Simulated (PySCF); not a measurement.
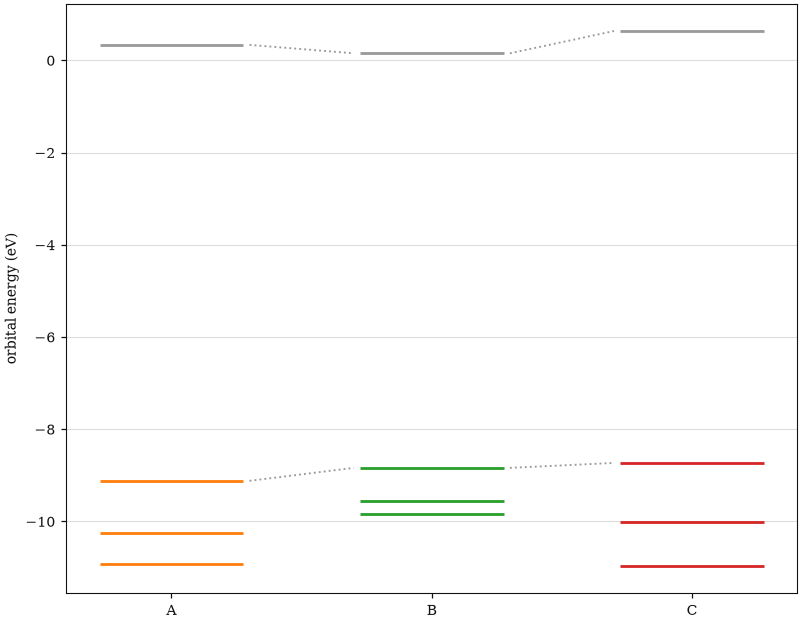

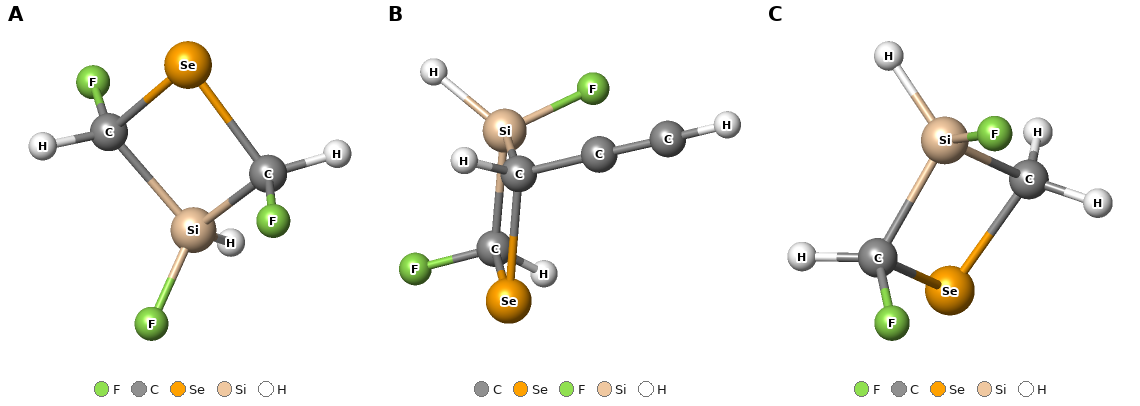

Related molecules: A is C₂H₃F₃SeSi, SMILES F[C@@H]1[Se][C@@H](F)[SiH]1F; B is C₄H₄F₂SeSi, SMILES C#C[C@@H]1[Se][C@@H](F)[Si@@H]1F; C is C₂H₄F₂SeSi, SMILES F[C@@H]1[Se]C[Si@@H]1F. Frontier orbital energies, ωB97X-D/def2-SVPD in PySCF 2.14.0, at a GFN2-xTB geometry (no frequency check); drawn are at most three filled levels and, in grey, the LUMO with any level within 0.03 eV of it; dotted lines join the HOMOs and the LUMOs.

> What does the change do to the frontier levels?

From A to B the HOMO rises by 0.28 eV and the LUMO falls by 0.18 eV, so the separation goes from 9.46 to 8.99 eV. From A to C the HOMO rises by 0.39 eV and the LUMO rises by 0.30 eV, so the separation goes from 9.46 to 9.37 eV.

Limits of at least one run: empty levels above zero depend strongly on the basis; spin-orbit coupling is left out, and with Se it can shift these levels and split any degenerate set; the tight-binding geometry is rougher than a DFT one and adds to the error.

Timing: 3 timed runs behind this (TDDFT wB97X-D/def2-SVPD; inputs of 10 to 12 atoms) took 58 s to 2 min of wall time each, on one thread of Arm Neoverse N1. The hosts were shared with other jobs.
